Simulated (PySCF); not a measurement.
# Two runs on C₂H₇NSi

System: C₂H₇NSi, SMILES C=C[SiH2]N.
Method of run 1: GIAO PBE0/6-31G* NMR shielding, non-relativistic, gas phase (PySCF 2.14.0).

The geometry comes from this level: PBE0-D3(BJ)/def2-SVP. Text and figures count atoms from 1; the logs count them from 0 in places.

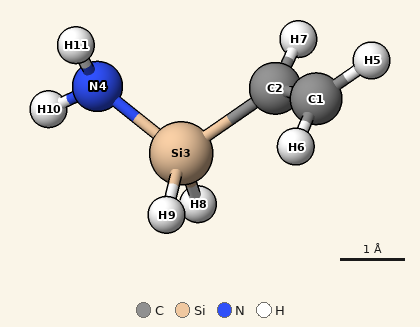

**Figure 1.** The structure (ball-and-stick view, seen at a tilt; atoms are numbered from 1 in the order of the input). Bond lengths as drawn: C–C 1.34 Å, C–H 1.10 Å, C–Si 1.87 Å, H–N 1.01 Å, H–Si 1.50 Å and N–Si 1.73 Å.

The input, run 1:
```
{"job": {"kind": "nmr", "xc": "PBE0", "basis": "6-31G*", "pop": true}, "charge": 0, "multiplicity": 1}
C     -2.035593     0.086315    -0.289767
C     -0.917663     0.213161     0.434816
Si     0.696066    -0.603051    -0.032355
N      1.941159     0.599322    -0.122895
H     -2.978743     0.565609    -0.002618
H     -2.058273    -0.508810    -1.210560
H     -0.953903     0.827169     1.344859
H      1.151144    -1.578932     1.006246
H      0.417580    -1.374488    -1.293917
H      2.912011     0.309713    -0.080845
H      1.830863     1.375421    -0.766829
```

The first line tells a small driver script what to run in PySCF; the rest is the geometry in Å.

Command:
```bash
OMP_NUM_THREADS=1 python <driver script> task.json out
```

Hardware: 1 CPU thread, shared host.

Output (run 1):
```
coarse grid: 9200 points
cycle   1  E = -424.3409814601  dE =  1.487e-01  |g| = 4.643e-01  |ddm| = 2.823e+00
cycle   2  E = -424.3138826753  dE =  2.710e-02  |g| = 5.730e-01  |ddm| = 8.912e-01
cycle   3  E = -424.3914949748  dE = -7.761e-02  |g| = 6.236e-02  |ddm| = 5.376e-01
cycle   4  E = -424.3923599745  dE = -8.650e-04  |g| = 2.474e-02  |ddm| = 7.486e-02
cycle   5  E = -424.3925111717  dE = -1.512e-04  |g| = 8.231e-03  |ddm| = 2.580e-02
cycle   6  E = -424.3925279597  dE = -1.679e-05  |g| = 2.308e-03  |ddm| = 8.407e-03
cycle   7  E = -424.3925294018  dE = -1.442e-06  |g| = 2.209e-04  |ddm| = 2.264e-03
final grid: 82944 points
cycle   8  E = -424.3492434043  dE = -1.034e-05  |g| = 7.043e-03  |ddm| = 1.280e-02
cycle   9  E = -424.3492376264  dE =  5.778e-06  |g| = 8.774e-03  |ddm| = 1.354e-02
cycle  10  E = -424.3492558416  dE = -1.822e-05  |g| = 6.835e-04  |ddm| = 7.378e-03
cycle  11  E = -424.3492559615  dE = -1.199e-07  |g| = 1.049e-04  |ddm| = 7.025e-04
cycle  12  E = -424.3492559640  dE = -2.560e-09  |g| = 2.241e-05  |ddm| = 1.026e-04
cycle  13  E = -424.3492559641  dE = -7.208e-11  |g| = 1.658e-05  |ddm| = 3.596e-05
converged SCF energy = -424.3492559641

GIAO shielding tensors (ppm)
atom      isotropic    diamagn.    paramagn.     s11        s22        s33       span
  0 C       60.136     256.122    -195.986    -56.024     64.951    171.480    227.504
  1 C       65.106     255.397    -190.291    -40.265     53.950    181.632    221.896
  2 Si     427.605     882.400    -454.795    389.954    432.884    459.977     70.024
  3 N      258.505     319.381     -60.876    229.984    258.269    287.261     57.278
  4 H       25.750      28.967      -3.217     22.724     25.408     29.119      6.395
  5 H       25.739      31.312      -5.574     22.536     25.258     29.422      6.886
  6 H       25.624      29.883      -4.259     23.875     25.374     27.623      3.748
  7 H       26.808      29.765      -2.957     24.086     25.225     31.114      7.028
  8 H       26.823      30.861      -4.038     23.460     25.841     31.167      7.707
  9 H       32.335      28.809       3.525     25.119     28.026     43.859     18.740
 10 H       32.620      30.099       2.521     25.435     29.490     42.934     17.499
```

Run 2 used a changed input.

The two runs side by side:

```csv
quantity,run 1,run 2
outcome,converged,converged
total energy (hartree),−424.349256,−424.443619
HOMO (eV),−7.03,−7.34
LUMO (eV),−0.06,−0.51
dipole moment (D),1.16,1.06
shielding of C1 (ppm),60.1,42.2
shielding of C2 (ppm),65.1,42.8
shielding of Si3 (ppm),427.6,362.8
shielding of N4 (ppm),258.5,253.6
shielding of H7 (ppm),25.6,24.9
shielding of H10 (ppm),32.3,31.5
shielding of H11 (ppm),32.6,31.8
SCF iterations,13,13
basis functions,74,172
wall time (shared host),4.7 s,12 s
```

Which change of the input explains these differences?

The change (lines with − go, lines with + come):
```diff
-"basis": "6-31G*"
+"basis": "def2-TZVP"
```

The total energy of run 2 is 59.2 kcal/mol lower, which measures the change of settings and not a stability. The HOMO goes from −7.03 to −7.34 eV. The LUMO goes from −0.06 to −0.51 eV. The dipole moment goes from 1.16 to 1.06 D. Of all shieldings, the largest change is that of Si3, by −64.8 ppm. The number of SCF iterations is the same. The basis functions go from 74 to 172.

Output (run 2):
```
coarse grid: 9200 points
cycle   1  E = -424.3998915253  dE =  1.273e-01  |g| = 4.827e-01  |ddm| = 2.316e+00
cycle   2  E = -424.3634063211  dE =  3.649e-02  |g| = 6.282e-01  |ddm| = 7.762e-01
cycle   3  E = -424.4517089062  dE = -8.830e-02  |g| = 6.519e-02  |ddm| = 4.918e-01
cycle   4  E = -424.4524890460  dE = -7.801e-04  |g| = 3.262e-02  |ddm| = 5.970e-02
cycle   5  E = -424.4527474720  dE = -2.584e-04  |g| = 8.638e-03  |ddm| = 2.233e-02
cycle   6  E = -424.4527641143  dE = -1.664e-05  |g| = 3.163e-03  |ddm| = 6.680e-03
cycle   7  E = -424.4527666038  dE = -2.490e-06  |g| = 3.112e-04  |ddm| = 2.293e-03
final grid: 82944 points
cycle   8  E = -424.4436079284  dE = -2.729e-05  |g| = 7.193e-03  |ddm| = 2.999e-02
cycle   9  E = -424.4436010653  dE =  6.863e-06  |g| = 9.122e-03  |ddm| = 1.054e-02
cycle  10  E = -424.4436193241  dE = -1.826e-05  |g| = 7.234e-04  |ddm| = 5.877e-03
cycle  11  E = -424.4436194342  dE = -1.101e-07  |g| = 2.221e-04  |ddm| = 6.284e-04
cycle  12  E = -424.4436194462  dE = -1.196e-08  |g| = 4.100e-05  |ddm| = 1.595e-04
cycle  13  E = -424.4436194464  dE = -2.443e-10  |g| = 2.923e-05  |ddm| = 4.304e-05
converged SCF energy = -424.4436194464

GIAO shielding tensors (ppm)
atom      isotropic    diamagn.    paramagn.     s11        s22        s33       span
  0 C       42.183     254.051    -211.868    -86.527     47.864    165.212    251.739
  1 C       42.849     251.270    -208.421    -77.468     30.925    175.088    252.556
  2 Si     362.789     876.774    -513.985    319.262    364.402    404.703     85.441
  3 N      253.569     311.404     -57.834    225.384    257.457    277.867     52.483
  4 H       25.014      29.210      -4.196     21.711     24.789     28.541      6.829
  5 H       25.087      31.331      -6.245     21.497     24.981     28.782      7.286
  6 H       24.866      30.439      -5.573     21.742     25.425     27.429      5.687
  7 H       26.326      29.371      -3.045     23.759     24.934     30.284      6.525
  8 H       26.257      30.483      -4.225     23.223     25.079     30.469      7.246
  9 H       31.550      28.955       2.595     24.912     27.341     42.397     17.485
 10 H       31.787      30.232       1.555     25.341     28.578     41.442     16.101
```

Hardware for the timed runs behind this: one thread of Arm Neoverse V1. The machines were shared with other jobs.
